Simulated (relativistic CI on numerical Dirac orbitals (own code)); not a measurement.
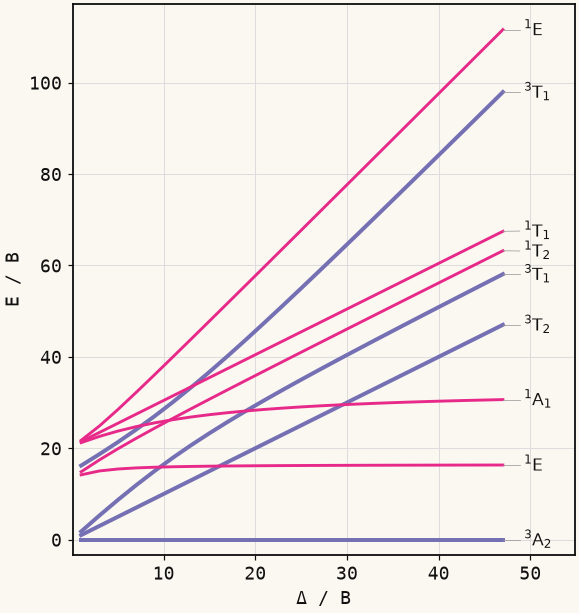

Energies of the terms of d⁸ in an octahedral field as Δ is swept, with B = 440 cm⁻¹, C = 1,860 cm⁻¹. Parametric ligand-field model of a d shell (Racah B and C, crystal field, no spin-orbit coupling), computed by exact diagonalisation. Parity subscripts are left off.

What does the diagram show?

The ground term is ³A₂ over the whole range. At Δ/B = 25.0 the lowest spin-allowed transitions from ³A₂ go to ³T₂ at 11,000 cm⁻¹ (909 nm), ³T₁ at 15,400 cm⁻¹ (649 nm) and ³T₁ at 24,200 cm⁻¹ (413 nm).
